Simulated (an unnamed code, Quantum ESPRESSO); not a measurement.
# BN (F-43m): third-order response, part 2 of 3

Which lines does BN (F-43m) show in Raman and infrared spectra?

Quantum ESPRESSO 8.0 development, patched; DFT LDA, scalar-relativistic, plane waves, PseudoDojo norm-conserving pseudopotentials.

So far. Step 2 (A first look): A gap of 4.4 eV opens on this mesh, so the crystal is taken as an insulator; the start stands at -14 GPa. Step 4 (Self-consistent run for the response): The cell stands at 0.026 GPa, close enough for phonons.

### 5. Zone-centre response

At q = 0 one unit cell holds all displacements; symmetry groups them into irreducible representations that are solved one by one. The response to a field gives ε∞ and the Born charges, which polar modes need. Third-order response adds the Raman tensors.

Contents of ph.in:

```
phonons
&inputph
   prefix = 'x'
   outdir = './tmp'
   fildyn = 'g.dyn'
   tr2_ph = 1.0d-18
   epsil = .true.
   lraman = .true.
   elop = .true.
/
0.000000000000 0.000000000000 0.000000000000
```

Command:

```
OMP_NUM_THREADS=1 mpirun -n 2 ph.x -nk 2 -in ph.in > ph.out
```

The program printed:

```text
[banners, grids, parts of the stress and lines that vanish by symmetry left out]
[banner, memory and clock lines left out]
Program PHONON v.8.0dev

     Dynamical matrices for q-points given in input
     (   1q-points):
       N         xq(1)         xq(2)         xq(3)
       1   0.000000000   0.000000000   0.000000000

     ./tmp/x.save/

     IMPORTANT: XC functional enforced from input :
     Exchange-correlation= PW
                           (   1   4   0   0   0   0   0)
     Any further DFT definition will be discarded
     Please, verify this is what you really want

     G-vector sticks info

     Reading collected, re-writing distributed wavefunctions in ./tmp/

     Number and degeneracy of irreps per q-point
       N         xq(1)         xq(2)         xq(3)   N irreps
       1   0.000000000   0.000000000   0.000000000       2
        3   3

     Calculation of q =    0.0000000   0.0000000   0.0000000

     phonons

     bravais-lattice index     =            2
     lattice parameter (alat)  =       6.7677  a.u.
     unit-cell volume          =      77.4942 (a.u.)^3
     number of atoms/cell      =            2
     number of atomic types    =            2
     kinetic-energy cut-off    =      84.0000  Ry
     charge density cut-off    =     336.0000  Ry
     convergence threshold     =      1.0E-18
     beta                      =       0.7000
     number of iterations used =            4
     Exchange-correlation= PW
                           (   1   4   0   0   0   0   0)

     celldm(1)=    6.76773  celldm(2)=    0.00000  celldm(3)=    0.00000
     celldm(4)=    0.00000  celldm(5)=    0.00000  celldm(6)=    0.00000

     crystal axes: (cart. coord. in units of alat)
               a(1) = ( -0.5000  0.0000  0.5000 )
               a(2) = (  0.0000  0.5000  0.5000 )
               a(3) = ( -0.5000  0.5000  0.0000 )

     reciprocal axes: (cart. coord. in units 2 pi/alat)
               b(1) = ( -1.0000 -1.0000  1.0000 )
               b(2) = (  1.0000  1.0000  1.0000 )
               b(3) = ( -1.0000  1.0000 -1.0000 )

     Atoms inside the unit cell:

     Cartesian axes

     site n.  atom      mass           positions (alat units)
        1  B      10.8100   tau(    1) = (    0.00000    0.00000    0.00000  )
        2  N      14.0070   tau(    2) = (   -0.75000    0.75000    0.75000  )

     Computing dynamical matrix for
                    q = (   0.0000000   0.0000000   0.0000000 )

     25 Sym.Ops. (with q -> -q+G )

     G cutoff =  389.8215  (   7991 G-vectors)     FFT grid: ( 27, 27, 27)
     number of k points=    72
                       cart. coord. in units 2pi/alat
        k(    1) = (   0.0000000   0.0000000   0.0000000), wk =   0.0011574
        k(    2) = (  -0.0833333   0.0833333  -0.0833333), wk =   0.0092593
        k(    3) = (  -0.1666667   0.1666667  -0.1666667), wk =   0.0092593
        [... further k-points left out ...]

     PseudoPot. # 1 for B  read from file:
     ./pseudo/B.upf
     Pseudo is Norm-conserving + core correction, Zval =  3.0

     PseudoPot. # 2 for N  read from file:
     ./pseudo/N.upf
     Pseudo is Norm-conserving + core correction, Zval =  5.0

     Mode symmetry, T_d (-43m)  point group:

     Electric field:
     Dielectric constant
     Born effective charges as d Force / d E
     Raman tensor
     Electro-optic tensor

     Atomic displacements:
     There are    2 irreducible representations

     Representation     1      3 modes -  To be done

     Representation     2      3 modes -  To be done

     Alpha used in Ewald sum =   2.8000

     Electric Fields Calculation

     The passes end when |ddv_scf|^2 is under  2.8E-19 (on this mesh; tr2_ph alone asks  1.0E-18)

      iter #   1   av.it.:   6.1
      thresh= 1.000E-02 alpha_mix =  0.700 |ddv_scf|^2 =  2.495E-08

      [... iterations left out ...]
      iter #   7   av.it.:  11.0
      thresh= 8.777E-11 alpha_mix =  0.700 |ddv_scf|^2 =  4.934E-21

     End of electric fields calculation

          Dielectric constant in cartesian axis

          (       4.506805968       0.000000000       0.000000000 )
          (       0.000000000       4.506805968      -0.000000000 )
          (       0.000000000      -0.000000000       4.506805968 )

          Effective charges (d Force / dE) in cartesian axis without acoustic sum rule applied (asr)

           atom    1  B     Mean Z*:        1.87835
      Ex  (        1.87835        0.00000        0.00000 )
      Ey  (        0.00000        1.87835        0.00000 )
      Ez  (        0.00000        0.00000        1.87835 )
           atom    2  N     Mean Z*:       -1.87843
      Ex  (       -1.87843        0.00000        0.00000 )
      Ey  (       -0.00000       -1.87843       -0.00000 )
      Ez  (        0.00000       -0.00000       -1.87843 )

          Effective charges Sum: Mean:       -0.00008
             -0.00008       -0.00000        0.00000
              0.00000       -0.00008       -0.00000
              0.00000       -0.00000       -0.00008

          Effective charges (d Force / dE) in cartesian axis with asr applied:
           atom    1  B     Mean Z*:        1.87839
      E*x (        1.87839       -0.00000       -0.00000 )
      E*y (        0.00000        1.87839        0.00000 )
      E*z (       -0.00000        0.00000        1.87839 )
           atom    2  N     Mean Z*:       -1.87839
      E*x (       -1.87839        0.00000        0.00000 )
      E*y (       -0.00000       -1.87839       -0.00000 )
      E*z (        0.00000       -0.00000       -1.87839 )

     Calling punch_plot_e
     Writing on file  drho

     Computing Pc [DH,Drho] |psi>

     Derivative coefficient:  0.001000    Threshold: 1.00E-12
     Message from routine dhdrhopsi:
     some bands at k + dk did not converge to eth_ns: the Raman tensors may be inaccurate, compare with a run at another eth_ns or dek
     Non-scf  u_k: avg # of iterations = 19.7
     Non-scf Du_k: avg # of iterations = 24.8

          Dielectric constant from finite-differences

          (       4.506726133      -0.000000000       0.000000000 )
          (      -0.000000000       4.506726133      -0.000000000 )
          (       0.000000000      -0.000000000       4.506726133 )

              Electro-optic tensor is defined as
            the derivative of the dielectric tensor
              with respect to one electric field
                 units are Rydberg a.u.

            to obtain the static chi^2 multiply by 1/2

            to convert to pm/Volt multiply per 2.7502

          Electro-optic tensor in cartesian axis:

          (      -0.000000000      -0.000000000       0.000000000 )
          (      -0.000000000       0.000000000       3.796691688 )
          (       0.000000000       3.796691688       0.000000000 )

          (      -0.000000000      -0.000000000       3.796691688 )
          (      -0.000000000      -0.000000000      -0.000000000 )
          (       3.796691688      -0.000000000       0.000000000 )

          (      -0.000000000       3.796691688       0.000000000 )
          (       3.796691688      -0.000000000       0.000000000 )
          (       0.000000000       0.000000000      -0.000000000 )

          Electro-optic tensor: contribution #   1

          (      -0.000000000       0.000000000      -0.000000000 )
          (      -0.000000000       0.000000000       3.810040141 )
          (       0.000000000       3.810040141      -0.000000000 )

          (       0.000000000       0.000000000       3.810040141 )
          (       0.000000000      -0.000000000       0.000000000 )
          (       3.810040141       0.000000000      -0.000000000 )

          (       0.000000000       3.810040141      -0.000000000 )
          (       3.810040141       0.000000000      -0.000000000 )
          (       0.000000000      -0.000000000       0.000000000 )

          Electro-optic tensor: contribution #   2

          (      -0.000000000       0.000000000       0.000000000 )
          (      -0.000000000       0.000000000      -0.013348453 )
          (       0.000000000      -0.013348453       0.000000000 )

          (       0.000000000       0.000000000      -0.013348453 )
          (       0.000000000       0.000000000      -0.000000000 )
          (      -0.013348453      -0.000000000       0.000000000 )

          (       0.000000000      -0.013348453      -0.000000000 )
          (      -0.013348453      -0.000000000       0.000000000 )
          (       0.000000000       0.000000000      -0.000000000 )

     Computing Second order response

      iter #   1   av.it.:   7.8
      thresh= 1.000E-02 alpha_mix =  0.700 |ddv_scf|^2 =  2.496E-08

      [... iterations left out ...]
      iter #   8   av.it.:  11.9
      thresh= 1.842E-10 alpha_mix =  0.700 |ddv_scf|^2 =  2.367E-20

          Raman tensor (au^-1) in cartesian axis

           atom      1
          (       0.000000000       0.000000000      -0.000000000 )
          (       0.000000000       0.000000000      -0.801606736 )
          (      -0.000000000      -0.801606736       0.000000000 )

          (       0.000000000       0.000000000      -0.801606736 )
          (       0.000000000       0.000000000       0.000000000 )
          (      -0.801606736       0.000000000       0.000000000 )

          (       0.000000000      -0.801606736      -0.000000000 )
          (      -0.801606736       0.000000000      -0.000000000 )
          (      -0.000000000      -0.000000000       0.000000000 )

           atom      2
          (       0.000000000      -0.000000000       0.000000000 )
          (      -0.000000000      -0.000000000       0.801587175 )
          (       0.000000000       0.801587175       0.000000000 )

          (      -0.000000000      -0.000000000       0.801587175 )
          (      -0.000000000       0.000000000      -0.000000000 )
          (       0.801587175       0.000000000       0.000000000 )

          (      -0.000000000       0.801587175      -0.000000000 )
          (       0.801587175      -0.000000000       0.000000000 )
          (       0.000000000      -0.000000000      -0.000000000 )

     Raman tensor (A^2)

     atom #    1    pol.  1
      0.535224002837E-15      0.327525136065E-15     -0.135803105198E-15
      0.423386151498E-15      0.439362987404E-15     -0.138427746391E+01
     -0.878725974807E-16     -0.138427746391E+01      0.679015525988E-15
     atom #    1    pol.  2
      0.399420897640E-16      0.151779941103E-15     -0.138427746391E+01
      0.151779941103E-15      0.231664120631E-15      0.151779941103E-15
[...]
atom #    1    pol.  3
[...]
atom #    2    pol.  1
[...]
atom #    2    pol.  2
[...]
atom #    2    pol.  3
[...]
0.151779941103E-15     -0.151779941103E-15     -0.231664120631E-15

     Representation #   1 modes #   1   2   3

     Self-consistent Calculation

     The passes end when |ddv_scf|^2 is under  2.8E-19 (on this mesh; tr2_ph alone asks  1.0E-18)

      iter #   1   av.it.:   7.8
      thresh= 1.000E-02 alpha_mix =  0.700 |ddv_scf|^2 =  1.182E-06

      [... iterations left out ...]
      iter #   8   av.it.:  11.0
      thresh= 1.135E-10 alpha_mix =  0.700 |ddv_scf|^2 =  2.371E-21

     End of self-consistent calculation

     Convergence has been achieved

     Representation #   2 modes #   4   5   6

     Self-consistent Calculation

     The passes end when |ddv_scf|^2 is under  2.8E-19 (on this mesh; tr2_ph alone asks  1.0E-18)

      iter #   1   av.it.:   6.4
      thresh= 1.000E-02 alpha_mix =  0.700 |ddv_scf|^2 =  3.620E-08

      [... iterations left out ...]
      iter #   7   av.it.:  10.5
      thresh= 1.238E-10 alpha_mix =  0.700 |ddv_scf|^2 =  1.141E-19

     End of self-consistent calculation

     Convergence has been achieved

     Number of q in the star =    1
     List of q in the star:
          1   0.000000000   0.000000000   0.000000000

          Dielectric constant in cartesian axis

          (       4.506805968       0.000000000       0.000000000 )
          (       0.000000000       4.506805968      -0.000000000 )
          (       0.000000000      -0.000000000       4.506805968 )

          Effective charges (d Force / dE) in cartesian axis without acoustic sum rule applied (asr)

           atom    1  B     Mean Z*:        1.87835
      Ex  (        1.87835        0.00000        0.00000 )
      Ey  (        0.00000        1.87835        0.00000 )
      Ez  (        0.00000        0.00000        1.87835 )
           atom    2  N     Mean Z*:       -1.87843
      Ex  (       -1.87843        0.00000        0.00000 )
      Ey  (       -0.00000       -1.87843       -0.00000 )
      Ez  (        0.00000       -0.00000       -1.87843 )

          Effective charges Sum: Mean:       -0.00008
             -0.00008       -0.00000        0.00000
              0.00000       -0.00008       -0.00000
              0.00000       -0.00000       -0.00008

          Effective charges (d Force / dE) in cartesian axis with asr applied:
           atom    1  B     Mean Z*:        1.87839
      E*x (        1.87839       -0.00000       -0.00000 )
      E*y (        0.00000        1.87839        0.00000 )
      E*z (       -0.00000        0.00000        1.87839 )
           atom    2  N     Mean Z*:       -1.87839
      E*x (       -1.87839        0.00000        0.00000 )
      E*y (       -0.00000       -1.87839       -0.00000 )
      E*z (        0.00000       -0.00000       -1.87839 )

     Diagonalizing the dynamical matrix

     q = (    0.000000000   0.000000000   0.000000000 )

 **************************************************************************
     freq (    1) =       0.047428 [THz] =       1.582018 [cm-1]
     freq (    2) =       0.047428 [THz] =       1.582018 [cm-1]
     freq (    3) =       0.047428 [THz] =       1.582018 [cm-1]
     freq (    4) =      32.037839 [THz] =    1068.667278 [cm-1]
     freq (    5) =      32.037839 [THz] =    1068.667278 [cm-1]
     freq (    6) =      32.037839 [THz] =    1068.667278 [cm-1]
 **************************************************************************

     Mode symmetry, T_d (-43m)  point group:

     freq (   1-   3) =          1.6  [cm-1]   --> T_2  G_15 P_4   I+R
     freq (   4-   6) =       1068.7  [cm-1]   --> T_2  G_15 P_4   I+R
```

Read from the output:

```
miss of the charge sum rule                                       : 8.00e-5 e
largest acoustic frequency at the zone centre before the sum rule : 1.58 cm⁻¹
highest optical zone-centre mode (no LO-TO term)                  : 1069 cm⁻¹
lowest optical zone-centre mode                                   : 1069 cm⁻¹
mean high-frequency dielectric constant                           : 4.507
largest Born charge in size (third of the trace)                  : 1.878 e
```

Born charge (rows field, columns displacement), before the sum rule (e), principal values of the symmetric part by kind of site:

```
atom  atoms with these values    low  middle   high   mean
  B1                        1   1.88    1.88   1.88   1.88
  N2                        1  -1.88   -1.88  -1.88  -1.88
```

In full for N2:

```
-1.88  0.00  0.00
 0.00 -1.88  0.00
 0.00  0.00 -1.88
```

High-frequency dielectric tensor:

```
4.51 0.00 0.00
0.00 4.51 0.00
0.00 0.00 4.51
```

The acoustic modes at Γ come out as far as 1.6 cm⁻¹ from zero, where they should vanish, a small numerical error; the Born charges miss their sum rule by 8.0e-5 e, which is good.

### 6. Modes with the sum rule

A rigid shift of the crystal must cost nothing, but grids and finite bases break this; the acoustic sum rule is imposed before the matrix is diagonalised again. With Born charges the intensities follow, and the static dielectric tensor.

Contents of dynmat.in:

```
&input
   fildyn = 'g.dyn'
   asr = 'simple'
   fileig = 'dynmat.eig'
   lperm = .true.
/
```

Command:

```
dynmat.x -in dynmat.in > dynmat.out
```

The program printed:

```text
[banner, memory and clock lines left out]
Program DYNMAT v.8.0dev

     Reading Dynamical Matrix from file g.dyn
     ...Force constants read
     ...epsilon and Z* read
     ...Raman cross sections read
     A direction for q was not specified:TO-LO splitting will be absent

     Polarizability (A^3 units)
     multiply by 0.461056 for Clausius-Mossotti correction (not under assume_isolated = 'mt')
         3.204606    0.000000    0.000000
         0.000000    3.204606   -0.000000
         0.000000   -0.000000    3.204606

     IR activities are in (D/A)^2/amu units
     Raman activities are in A^4/amu units
     multiply Raman by 0.045187 for Clausius-Mossotti correction (not under assume_isolated = 'mt')

# mode   [cm-1]    [THz]      IR          Raman   depol.fact
    1      0.00    0.0000    0.0000         0.0000    0.7500
    2      0.00    0.0000    0.0000         0.0000    0.7500
    3      0.00    0.0000    0.0000         0.0000    0.7500
    4   1068.67   32.0378   13.3419         6.5953    0.7500
    5   1068.67   32.0378   13.3419         6.5953    0.7500
    6   1068.67   32.0378   13.3419         6.5953    0.7500

Electronic dielectric permittivity tensor (relative, adimensional)
         4.506806    0.000000    0.000000
         0.000000    4.506806   -0.000000
         0.000000   -0.000000    4.506806

 ... with zone-center polar mode contributions
         6.676571   -0.000000    0.000000
        -0.000000    6.676571    0.000000
         0.000000    0.000000    6.676571
```

This step gave:

* mean static dielectric constant: 6.677

Unit eigenvectors of the mass-weighted matrix after the sum rule; no LO-TO term. The modes at Γ (shares of kinetic energy by element, %):

```
mode  frequency (cm⁻¹)  symmetry  B %  N %
   1               0.0  acoustic   44   56
   2               0.0  acoustic   44   56
   3               0.0  acoustic   44   56
   4            1068.7        T2   56   44
   5            1068.7        T2   56   44
   6            1068.7        T2   56   44
```

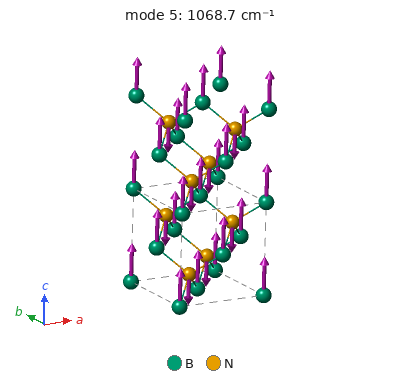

Displacement patterns of mode 5 at Γ; arrows are exaggerated. Bonds to atoms that aren't drawn are left out. 1×1×2 conventional cells are drawn. Some periodic images of atoms are drawn too.

Degenerate modes summed, no LO-TO term. Infrared lines, with heights relative to the strongest:

```
position (cm⁻¹)  lines merged  label  IR intensity, relative
           1069             3     T2                     100
```

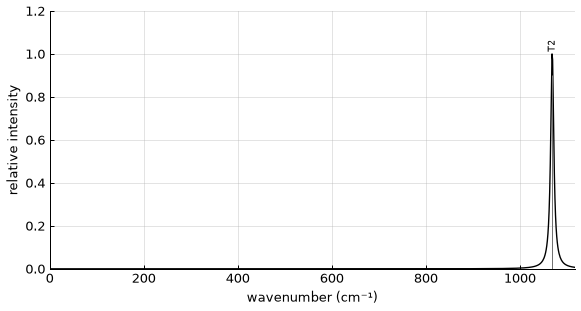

The infrared spectrum, broadened with Lorentzians of width 8 cm⁻¹; bars mark the lines.

Degenerate modes summed. Raman lines, with heights relative to the strongest:

```
position (cm⁻¹)  lines merged  label  Raman activity, relative
           1069             3     T2                       100
```

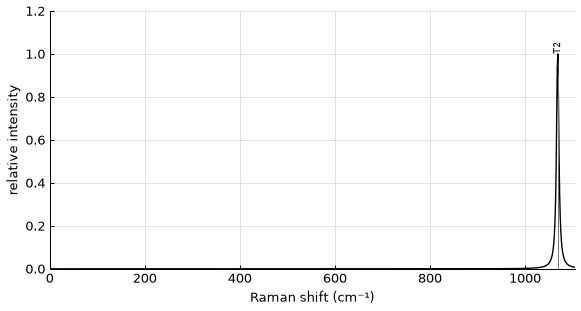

The Raman spectrum, broadened with Lorentzians of width 6 cm⁻¹; bars mark the lines.

Static dielectric tensor (ions relaxed, fixed cell):

```
6.68 0.00 0.00
0.00 6.68 0.00
0.00 0.00 6.68
```

The rule moves no optical mode by more than 0.1 cm⁻¹.

### 7. Sum rules set otherwise (asr crystal)

The rule can be imposed in more than one way; the choices should agree where the raw error is small.

Contents of dynmat.in:

```
&input
   fildyn = 'g.dyn'
   asr = 'crystal'
   fileig = 'dynmat.eig'
   lperm = .true.
/
```

Command:

```
dynmat.x -in dynmat.in > dynmat.out
```

The program printed:

```text
[banner, memory and clock lines left out]
Program DYNMAT v.8.0dev

     Reading Dynamical Matrix from file g.dyn
     ...Force constants read
     ...epsilon and Z* read
     ...Raman cross sections read
     Acoustic Sum Rule: || Z*(ASR) - Z*(orig)|| =    9.764675E-05
     Acoustic Sum Rule: ||dyn(ASR) - dyn(orig)||=    9.291722E-06
     A direction for q was not specified:TO-LO splitting will be absent

     Polarizability (A^3 units)
     multiply by 0.461056 for Clausius-Mossotti correction (not under assume_isolated = 'mt')
         3.204606    0.000000    0.000000
         0.000000    3.204606   -0.000000
         0.000000   -0.000000    3.204606

     IR activities are in (D/A)^2/amu units
     Raman activities are in A^4/amu units
     multiply Raman by 0.045187 for Clausius-Mossotti correction (not under assume_isolated = 'mt')

# mode   [cm-1]    [THz]      IR          Raman   depol.fact
    1     -0.00   -0.0000    0.0000         0.0000    0.7500
    2     -0.00   -0.0000    0.0000         0.0000    0.7500
    3     -0.00   -0.0000    0.0000         0.0000    0.7500
    4   1068.67   32.0379   13.3419         6.5953    0.7500
    5   1068.67   32.0379   13.3419         6.5953    0.7500
    6   1068.67   32.0379   13.3419         6.5953    0.7500

Electronic dielectric permittivity tensor (relative, adimensional)
         4.506806    0.000000    0.000000
         0.000000    4.506806   -0.000000
         0.000000   -0.000000    4.506806

 ... with zone-center polar mode contributions
         6.676566    0.000000    0.000000
         0.000000    6.676566    0.000000
         0.000000    0.000000    6.676566
```

Zone-centre frequencies as printed; negative means imaginary. Modes:

```
mode  frequency (cm⁻¹)
   1                 0
   2                 0
   3                 0
   4              1069
   5              1069
   6              1069
```

Against the first rule no mode moves by more than 0.1 cm⁻¹.

[end of part 2 of 3]

[Host names and launcher messages were left out of these logs when they were recorded.]

[Logs are printed without paths, hosts, clocks, repeated set-up lines and the standing remarks that a program may print on its own settings, such as how far it seeks lower states.]

[Hosts, paths, dates, database ids (printed as entryN), source tags and the programs' standing remarks are cut or masked in the printed files.]
